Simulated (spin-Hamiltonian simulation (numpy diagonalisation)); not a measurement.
# Ag²⁺: resonance fields against angle

Each point is a computed resonance of Ag²⁺ at 9.4 GHz for one direction of the field in the zx plane; larger points absorb more strongly. Spin S = 1/2; g⊥ = 2.0414 and g∥ = 2.2875. Nuclei are left out.

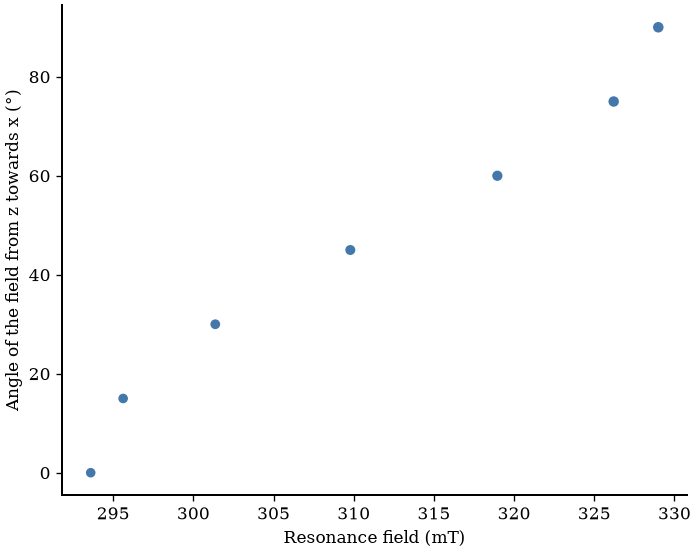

A spin 1/2 has one line at each angle. It sits at 293.6 mT with the field along z and at 329.0 mT along x, which gives g = 2.288 and 2.041 by hν = g μ_B B. In between g follows g² = gz² cos²θ + gx² sin²θ.
